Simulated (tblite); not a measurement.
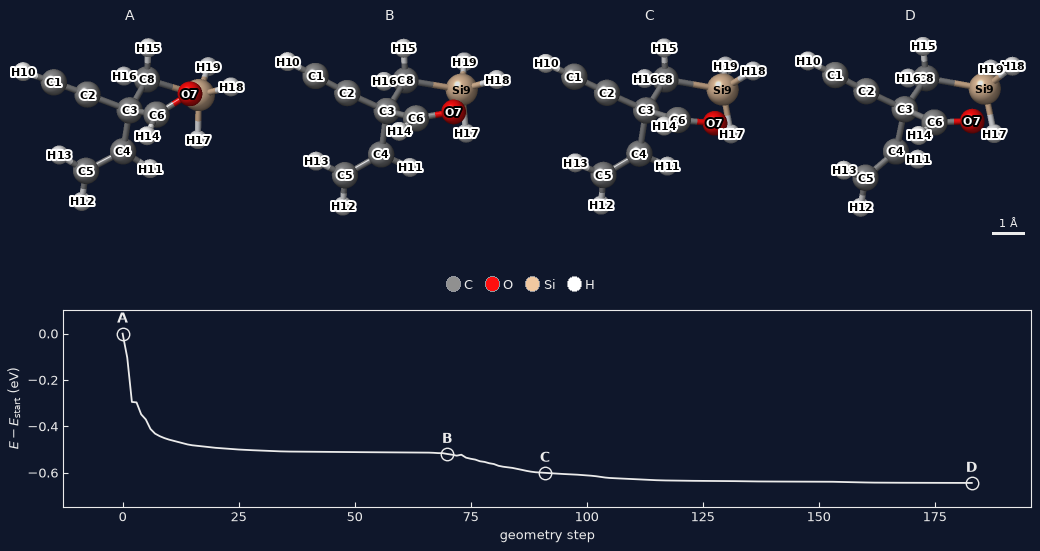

Frames of a relaxation of C₇H₁₀OSi, marked on the history of the run. Style: ball-and-stick. Shown at a tilt.

The calculation used GFN2-xTB geometry optimisation, gas phase (tblite 0.8.0). 

What happens along the run?

The energy falls by 0.644 eV in 183 geometry steps. The largest move after the best rigid fit is that of O7, 0.95 Å. By element the largest moves are O 0.95 Å, H 0.79 Å, Si 0.38 Å, C 0.35 Å. Some distances before and after: O7–Si9 2.986 → 2.570 Å, C8–Si9 1.848 → 1.916 Å, C3–C4 1.454 → 1.518 Å, C2–C3 1.499 → 1.453 Å. Bond angles that change, for instance: C4–C3–C6 110.8° → 101.2°, H17–Si9–H19 112.9° → 106.1°, C5–C4–H11 115.3° → 121.6°. Among other motions, groups turn about C3–C4 by about 30°, C3–C6 by about 25°. From step 0 to 70: O7 moves most (0.59 Å), energy −0.519 eV. From step 70 to 91: O7 moves most (0.48 Å), energy −0.081 eV. From step 91 to 183: H atoms move most (0.62 Å), energy −0.044 eV.

Time and hardware: the GFN2-xTB geometry optimisation behind this (19 atoms in its input) took 2.7 s (wall time) on one thread of Arm Neoverse N1, with a peak memory of 0.18 GiB. The host was shared with other jobs, which can slow a run.
